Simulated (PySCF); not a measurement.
## Run report: CH5Cl2PSi, NMR shielding calculation

- system: CH5Cl2PSi
- method: GIAO BLYP/6-31G* NMR shielding, non-relativistic, gas phase (PySCF 2.14.0)

The geometry comes from this level: GFN2-xTB. Figures and captions count atoms from 1; the log counts them from 0 in places.

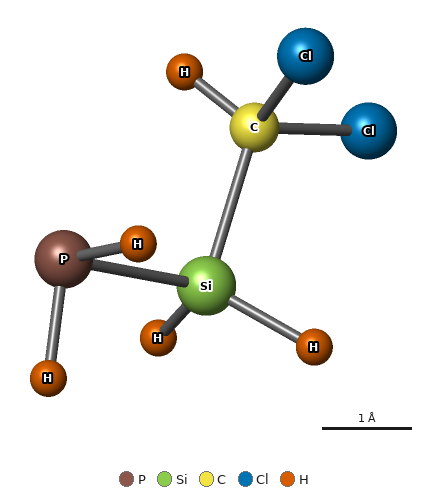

Figure 1. The structure (ball-and-stick view, seen at a tilt).

Summary

```csv
quantity,value
outcome,converged
total energy,−1592.209075 hartree
HOMO,−6.42 eV
LUMO,−1.09 eV
dipole moment,1.78 D
"isotropic shielding, P",616.4 ppm
"isotropic shielding, Si",407.6 ppm
"isotropic shielding, C",116.8 ppm
"isotropic shielding, Cl",692.6 to 702.9 ppm
"isotropic shielding, H",26.9 to 31.6 ppm
hardware,"1 CPU thread, shared host"
wall time,7.9 s
peak memory,0.45 GiB
```

Input file
```
{"job": {"xc": "BLYP", "basis": "6-31G*", "kind": "nmr", "pop": false}, "charge": 0, "multiplicity": 1}
P      1.842449    -0.850396    -0.130207
Si     0.172847     0.596351    -0.455628
C     -1.391722    -0.379809     0.104323
Cl    -2.838566     0.623093    -0.090905
Cl    -1.198141    -0.834689     1.812389
H      1.989446    -0.601267     1.223621
H      2.843079     0.041750    -0.476675
H      0.160714     1.839129     0.315865
H      0.002671     0.873926    -1.882766
H     -1.573894    -1.303434    -0.442545
```

The first line tells a small driver script what to run in PySCF; the rest is the geometry in Å.

Launched with:
```bash
OMP_NUM_THREADS=1 python <driver script> task.json out
```

What the program printed
```
coarse grid: 10688 points
cycle   1  E = -1592.2847435138  dE =  2.917e-01  |g| = 2.630e-01  |ddm| = 3.102e+00
cycle   2  E = -1592.2756783450  dE =  9.065e-03  |g| = 3.208e-01  |ddm| = 9.207e-01
cycle   3  E = -1592.3058878277  dE = -3.021e-02  |g| = 9.729e-02  |ddm| = 5.474e-01
cycle   4  E = -1592.3083682461  dE = -2.480e-03  |g| = 2.929e-02  |ddm| = 1.253e-01
cycle   5  E = -1592.3085923719  dE = -2.241e-04  |g| = 6.887e-03  |ddm| = 4.092e-02
cycle   6  E = -1592.3086109090  dE = -1.854e-05  |g| = 1.676e-03  |ddm| = 1.447e-02
cycle   7  E = -1592.3086119028  dE = -9.938e-07  |g| = 2.968e-04  |ddm| = 2.995e-03
final grid: 85416 points
cycle   8  E = -1592.2090646023  dE =  6.082e-09  |g| = 6.240e-03  |ddm| = 1.676e-02
cycle   9  E = -1592.2090318801  dE =  3.272e-05  |g| = 1.274e-02  |ddm| = 1.875e-02
cycle  10  E = -1592.2090745515  dE = -4.267e-05  |g| = 1.147e-03  |ddm| = 1.297e-02
cycle  11  E = -1592.2090749439  dE = -3.924e-07  |g| = 1.360e-04  |ddm| = 1.655e-03
cycle  12  E = -1592.2090749504  dE = -6.506e-09  |g| = 2.552e-05  |ddm| = 2.707e-04
cycle  13  E = -1592.2090749506  dE = -2.124e-10  |g| = 6.326e-06  |ddm| = 4.673e-05
```

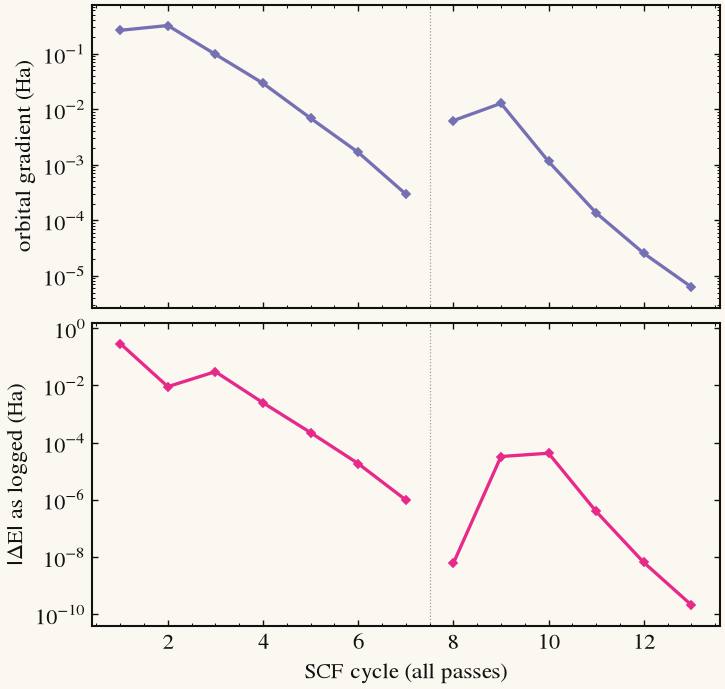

Figure 2. Convergence of the self-consistent field: orbital gradient and size of the energy change against the SCF cycle. The dotted line marks the change from a coarse to the final integration grid. The first 7 cycles use a coarse grid, the final grid takes over at cycle 8, and the field converges after 13 cycles in all.

```
converged SCF energy = -1592.2090749506

GIAO shielding tensors (ppm)
atom      isotropic    diamagn.    paramagn.     s11        s22        s33       span
  0 P      616.399     966.508    -350.109    559.632    602.727    686.838    127.206
  1 Si     407.585     881.512    -473.927    370.081    402.920    449.753     79.672
  2 C      116.807     249.552    -132.746     70.221    137.139    143.060     72.839
  3 Cl     692.631    1144.604    -451.973    402.625    660.084   1015.182    612.557
  4 Cl     702.893    1146.041    -443.148    422.403    693.553    992.721    570.318
  5 H       31.086      30.521       0.565     25.306     30.028     37.926     12.619
  6 H       31.565      29.849       1.716     26.652     27.721     40.322     13.670
  7 H       27.666      29.874      -2.208     24.087     26.978     31.932      7.845
  8 H       27.833      29.828      -1.995     23.914     26.598     32.988      9.074
  9 H       26.854      29.177      -2.323     22.020     27.789     30.753      8.733
```

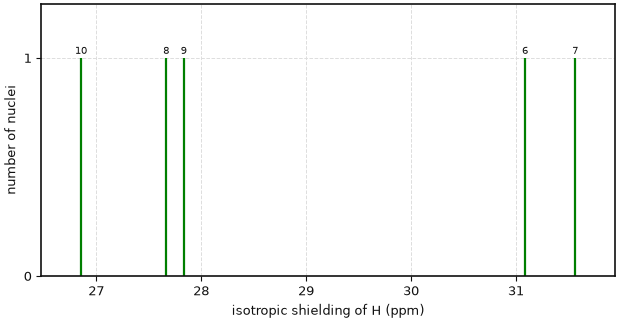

Figure 3. Isotropic shieldings of the hydrogen nuclei in this fixed geometry, labelled by atom number; shielding grows to the right, so chemical shift grows to the left. The least shielded is H10 (26.9 ppm), the most shielded H7 (31.6 ppm).

Hardware used: one thread of Intel Xeon 6975P-C. The machine was shared with other jobs.
